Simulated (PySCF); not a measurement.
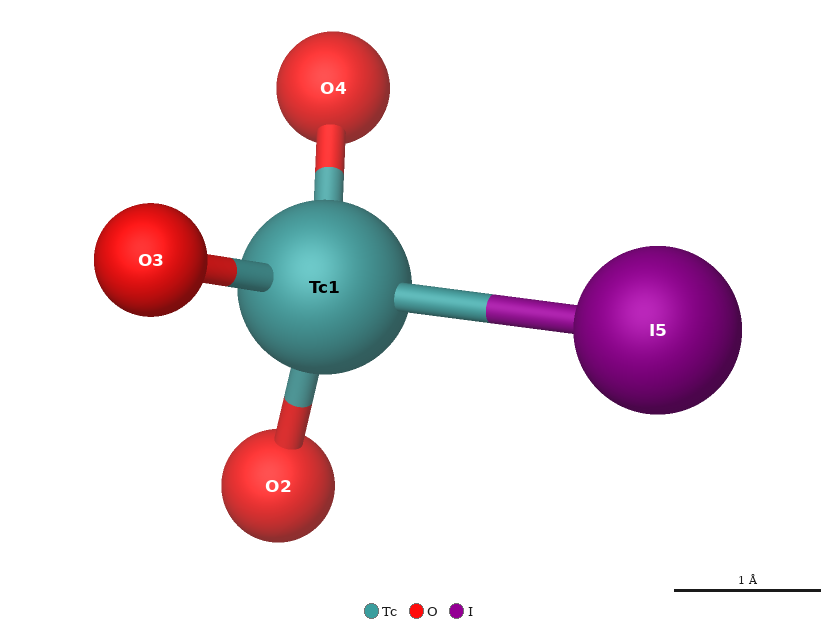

Numbered structure. Charge 0, singlet. The geometry was computed by an optimisation with PBE/def2-SVP with core potentials.

Which atoms are bonded, and how long are the bonds?

| bond | length (Å) |
| --- | --- |
| Tc1–O2 | 1.689 |
| Tc1–O3 | 1.689 |
| Tc1–O4 | 1.689 |
| Tc1–I5 | 2.594 |

The search tried a few shapes and spins; others may lie lower.

Cost: the run behind this (5 atoms in its input) took 87 s (wall time) on 2 threads of Arm Neoverse N1. The host was shared with other jobs, which can slow a run.
